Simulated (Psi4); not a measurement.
# TPSSh/def2-SVP (core potential) run of C3H9Sb (trimethylantimony)

What is the energy change on altering one bond length of C3H9Sb (trimethylantimony) at TPSSh/def2-SVP (core potential)? 

The calculation is run with Psi4 1.11.

2 further runs of the same task are left out: 2 set aside as unsound or not needed. Runs told in other sessions of the task aren't counted.

### Step 1. The system as given

C3H9Sb has 13 atoms, charge 0, and is taken as a singlet. SMILES: `C[Sb](C)C`. Geometry: relaxed at PBE0-D4/def2-TZVP.

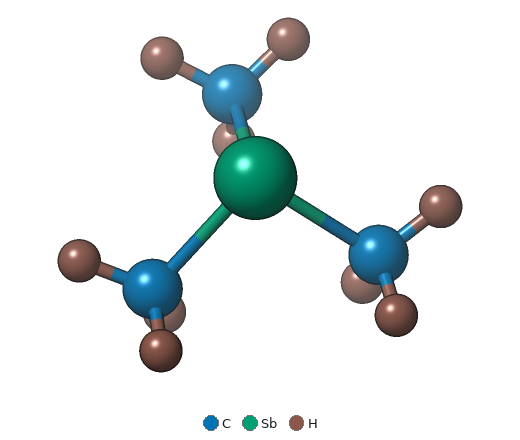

Viewed from a chosen angle; carbon blue, antimony teal, hydrogen brown.

### Step 2. Energy and forces at TPSSh/def2-SVP (core potential)

job.py

```python
import psi4

psi4.set_memory(2200000000)
psi4.set_num_threads(1)
psi4.core.set_output_file('run.log', False)

m = psi4.geometry("""
0 1
C     -1.18497166     3.04931877    -1.12769406
Sb     1.23323527    -0.14830571    -1.86464946
C      2.92522045    -0.14118144     1.84380578
C     -1.60008780    -2.92508817    -0.92791222
H     -0.05948858     4.77543240    -1.08224615
H     -2.14179669     2.80832199     0.68251238
H     -2.58941612     3.21803351    -2.62681380
H      1.46064491     0.00425188     3.28751874
H      3.99193305    -1.88237509     2.12424114
H      4.21580891     1.45675207     2.01509056
H     -0.72342496    -4.78301020    -0.76089822
H     -3.02031147    -2.99865521    -2.41985099
H     -2.50732642    -2.43349482     0.85693411
units bohr
symmetry c1
no_reorient
no_com
""")

psi4.set_options({
    'basis': 'def2-SVP',
    'reference': 'rks',
    'puream': True,
    'e_convergence': 1e-09,
    'd_convergence': 1e-08,
    'scf_type': 'pk',
    'dft_radial_points': 99,
    'dft_spherical_points': 590,
})

E, wfn = psi4.gradient('tpssh', molecule=m, return_wfn=True)
psi4.oeprop(wfn, 'DIPOLE', 'LOWDIN_CHARGES', 'WIBERG_LOWDIN_INDICES', title='TPSSH')
print('gradient / Eh bohr^-1')
print(E.np.round(6))
print(f'energy = {wfn.energy():.10f} Eh')
for k, v in sorted(psi4.core.scalar_variables().items()):
    print(f'{k:45s} {v:18.10f}')
```

On the command line:

```console
python job.py
```

run.log:

```text
[...]
    !!!  WARNING: ECP capability is in beta. Please check occupations closely.  !!!
[...]
  Running in c1 symmetry.
[...]
  Nuclear repulsion =  208.560504703400738
[...]
  Multiplicity = 1
[...]
  Nalpha       = 25
  Nbeta        = 25
[...]
    Number of basis functions: 113
[...]
   @RKS iter   1:  -359.12724632892900   -1.52815e+00   1.00034e-02 ADIIS/DIIS
[...]
   @RKS iter  11:  -359.82494350056515   -3.35376e-12   4.16362e-09 DIIS
[...]
    Orbital Energies [Eh]
    ---------------------
    Doubly Occupied:
       1A    -10.117061     2A    -10.117058     3A    -10.117033
       4A     -5.609864     5A     -3.851242     6A     -3.851242
       7A     -3.844916     8A     -1.233172     9A     -1.233172
      10A     -1.227772    11A     -1.227772    12A     -1.225005
      13A     -0.689129    14A     -0.650280    15A     -0.650274
      16A     -0.478710    17A     -0.400792    18A     -0.390855
      19A     -0.390838    20A     -0.376642    21A     -0.376627
      22A     -0.371940    23A     -0.276964    24A     -0.276956
      25A     -0.212767
[...]
  @RKS Final Energy:  -359.82494350056515
   => Energetics <=
    Nuclear Repulsion Energy =            208.5605047034007384
    One-Electron Energy =                -994.2762068392621586
    Two-Electron Energy =                 461.1453078633218183
    DFT Exchange-Correlation Energy =     -35.2545492280255459
    Empirical Dispersion Energy =           0.0000000000000000
    VV10 Nonlocal Energy =                  0.0000000000000000
    Total Energy =                       -359.8249435005651549
[...]
  -Total Gradient:
     Atom            X                  Y                   Z
    ------   -----------------  -----------------  -----------------
       1        0.000645232029    -0.000388094491    -0.000649319788
       2       -0.007705570917     0.000922771020     0.011655696151
       3        0.000192329617    -0.000048025127    -0.000975877459
       4        0.000681814762     0.000256104912    -0.000671564031
       5       -0.003441136894    -0.005634911672    -0.000135352576
       6        0.003339159223     0.000222383768    -0.005688936277
       7        0.004539394565    -0.000721090650     0.004739678353
       8        0.004231226560    -0.000450990581    -0.005044410015
       9       -0.003499631219     0.005496312103    -0.001052743733
      10       -0.004209640419    -0.005031715556    -0.000708512855
      11       -0.002630967553     0.006028992264    -0.000529089455
      12        0.004612717135     0.000403714987     0.004702107557
[...]
 Multipole Moments:
 ------------------------------------------------------------------------------------
     Multipole            Electronic (a.u.)      Nuclear  (a.u.)        Total (a.u.)
 ------------------------------------------------------------------------------------
 L = 1.  Multiply by 2.5417464519 to convert [e a0] to [Debye]
 Dipole X            :        -27.9822405           27.8319998           -0.1502407
 Dipole Y            :          3.3655040           -3.3474798            0.0180242
 Dipole Z            :         42.3084500          -42.0812528            0.2271972
 Magnitude           :                                                    0.2729757
[...]
```

Standard output:

```text
gradient / Eh bohr^-1
[[ 6.4500e-04 -3.8800e-04 -6.4900e-04]
 [-7.7060e-03  9.2300e-04  1.1656e-02]
 [ 1.9200e-04 -4.8000e-05 -9.7600e-04]
 [ 6.8200e-04  2.5600e-04 -6.7200e-04]
 [-3.4410e-03 -5.6350e-03 -1.3500e-04]
 [ 3.3390e-03  2.2200e-04 -5.6890e-03]
 [ 4.5390e-03 -7.2100e-04  4.7400e-03]
 [ 4.2310e-03 -4.5100e-04 -5.0440e-03]
 [-3.5000e-03  5.4960e-03 -1.0530e-03]
 [-4.2100e-03 -5.0320e-03 -7.0900e-04]
 [-2.6310e-03  6.0290e-03 -5.2900e-04]
 [ 4.6130e-03  4.0400e-04  4.7020e-03]
 [ 3.2520e-03 -1.0620e-03 -5.6430e-03]]
energy = -359.8249435006 Eh
CURRENT ENERGY                                   -359.8249435006
CURRENT REFERENCE ENERGY                         -359.8249435006
DD SOLVATION ENERGY                                 0.0000000000
DFT FUNCTIONAL TOTAL ENERGY                      -359.8249435006
DFT TOTAL ENERGY                                 -359.8249435006
DFT VV10 ENERGY                                     0.0000000000
DFT XC ENERGY                                     -35.2545492280
GRID ELECTRONS ALPHA                               24.9999975841
GRID ELECTRONS BETA                                24.9999975841
GRID ELECTRONS TOTAL                               49.9999951683
NUCLEAR REPULSION ENERGY                          208.5605047034
ONE-ELECTRON ENERGY                              -994.2762068393
PCM POLARIZATION ENERGY                             0.0000000000
PE ENERGY                                           0.0000000000
SCF ITERATION ENERGY                             -359.8249435006
SCF ITERATIONS                                     11.0000000000
SCF TOTAL ENERGY                                 -359.8249435006
TWO-ELECTRON ENERGY                               461.1453078633
XC GRID RADIAL POINTS                              99.0000000000
XC GRID SPHERICAL POINTS                          590.0000000000
XC GRID TOTAL POINTS                           712140.0000000000
```

Run time: 86 s. Hardware: 1 thread of Intel Xeon Platinum 8488C (Sapphire Rapids), shared host; peak memory 0.9 GiB.

### Step 3. The distorted shape: the energy at TPSSh/def2-SVP (core potential)

input.dat

```
memory 2200 MB

molecule mol {
  C
  Sb 1 2.157047
  C 2 2.157039 1 94.61132
  C 2 2.4806 3 94.62532 1 -95.02151
  H 1 1.090702 2 109.6939 3 72.94266
  H 1 1.090983 5 109.38773 2 120.76145
  H 1 1.090707 5 108.63651 6 119.34442
  H 3 1.090983 2 110.01948 1 47.6505
  H 3 1.090705 8 109.38813 2 -120.57106
  H 3 1.090715 9 108.63632 8 119.34294
  H 4 1.090709 2 109.69603 3 -72.90416
  H 4 1.090712 11 108.63572 2 119.89241
  H 4 1.090981 11 109.38737 12 119.34362
  units angstrom
  symmetry c1
  no_reorient
  no_com
}

set basis def2-SVP
set puream true
set e_convergence 1e-09
set d_convergence 1e-08
set scf_type pk
set dft_radial_points 99
set dft_spherical_points 590

E, wfn = energy('tpssh', return_wfn=True)
oeprop(wfn, 'QUADRUPOLE', 'MULLIKEN_CHARGES', 'MAYER_INDICES', title='TPSSH')
print_variables()
```

On the command line:

```console
psi4 input.dat output.dat -n 1
```

output.dat:

```text
[...]
    !!!  WARNING: ECP capability is in beta. Please check occupations closely.  !!!
[...]
  Running in c1 symmetry.
[...]
  Nuclear repulsion =  201.123277578959204
[...]
  Multiplicity = 1
[...]
  Nalpha       = 25
  Nbeta        = 25
[...]
    Number of basis functions: 113
[...]
   @RKS iter   1:  -359.14512145037031   -1.65939e+00   9.72691e-03 ADIIS/DIIS
[...]
   @RKS iter  12:  -359.81192442007460   -1.42677e-11   8.40995e-09 DIIS
[...]
    Orbital Energies [Eh]
    ---------------------
    Doubly Occupied:
       1A    -10.120875     2A    -10.120562     3A    -10.120546
       4A     -5.617602     5A     -3.859064     6A     -3.858307
       7A     -3.852753     8A     -1.239697     9A     -1.239332
      10A     -1.234968    11A     -1.234389    12A     -1.232269
      13A     -0.682596    14A     -0.653075    15A     -0.638122
      16A     -0.479852    17A     -0.397434    18A     -0.393429
      19A     -0.383667    20A     -0.379023    21A     -0.368916
      22A     -0.367401    23A     -0.282329    24A     -0.259796
      25A     -0.215504
[...]
  @RKS Final Energy:  -359.81192442007460
   => Energetics <=
    Nuclear Repulsion Energy =            201.1232775789592040
    One-Electron Energy =                -979.3474422809035786
    Two-Electron Energy =                 453.6087661155629007
    DFT Exchange-Correlation Energy =     -35.1965258336931726
    Empirical Dispersion Energy =           0.0000000000000000
    VV10 Nonlocal Energy =                  0.0000000000000000
    Total Energy =                       -359.8119244200746039
[...]
 Multipole Moments:
 ------------------------------------------------------------------------------------
     Multipole            Electronic (a.u.)      Nuclear  (a.u.)        Total (a.u.)
 ------------------------------------------------------------------------------------
 L = 1.  Multiply by 2.5417464519 to convert [e a0] to [Debye]
 Dipole X            :        -22.3186186           22.2448863           -0.0737323
 Dipole Y            :         17.4335401          -17.6462713           -0.2127312
 Dipole Z            :         16.0878828          -16.2841265           -0.1962437
 Magnitude           :                                                    0.2986681
 L = 2.  Multiply by 1.3450342976 to convert [e a0^2] to [Debye ang]
 Quadrupole XX       :       -233.9102449          198.4260597          -35.4841852
 Quadrupole XY       :        -40.7946303           41.2960976            0.5014673
[...]
  Mulliken Charges: (a.u.)
   Center  Symbol    Alpha    Beta     Spin     Total
       1     C     3.15111  3.15111  0.00000 -0.30223
       2    SB    11.30345 11.30345  0.00000  0.39311
       3     C     3.15112  3.15112  0.00000 -0.30225
       4     C     3.16236  3.16236  0.00000 -0.32471
       5     H     0.47024  0.47024  0.00000  0.05951
       6     H     0.46815  0.46815  0.00000  0.06371
       7     H     0.46827  0.46827  0.00000  0.06345
       8     H     0.46813  0.46813  0.00000  0.06375
       9     H     0.46828  0.46828  0.00000  0.06344
      10     H     0.47025  0.47025  0.00000  0.05950
      11     H     0.47249  0.47249  0.00000  0.05503
[...]
```

It took 84 s on 1 thread of Intel Xeon Platinum 8488C (Sapphire Rapids), shared host; peak memory 0.91 GiB.

### Step 4. What came out

Level: TPSSh/def2-SVP (core potential).

```
                                                          quantity          value
                                         first shape: total energy  -359.82494 Eh
                                        first shape: dipole moment         0.69 D
                                          first shape: HOMO energy       -5.79 eV
                                          first shape: LUMO energy        0.34 eV
                                        first shape: HOMO–LUMO gap        6.13 eV
                             first shape: largest force on an atom     0.720 eV/Å
                                     distorted shape: total energy  -359.81192 Eh
                                    distorted shape: dipole moment         0.76 D
                                      distorted shape: HOMO energy       -5.86 eV
                                      distorted shape: LUMO energy       -0.56 eV
                                    distorted shape: HOMO–LUMO gap        5.31 eV
energy change with the Sb2–C4 bond stretched from 2.157 to 2.481 Å       0.354 eV
```

With the Sb2–C4 bond stretched from 2.157 to 2.481 Å the energy rises by 0.35 eV (34.2 kJ/mol). The first shape isn't relaxed at this level, so the change isn't measured from a minimum. The largest force (first shape) is 0.72 eV/Å: the shape isn't a stationary point for this species at this level. With no_com the log's rotational constants are taken about the origin, not the centre of mass, so they aren't the molecule's.
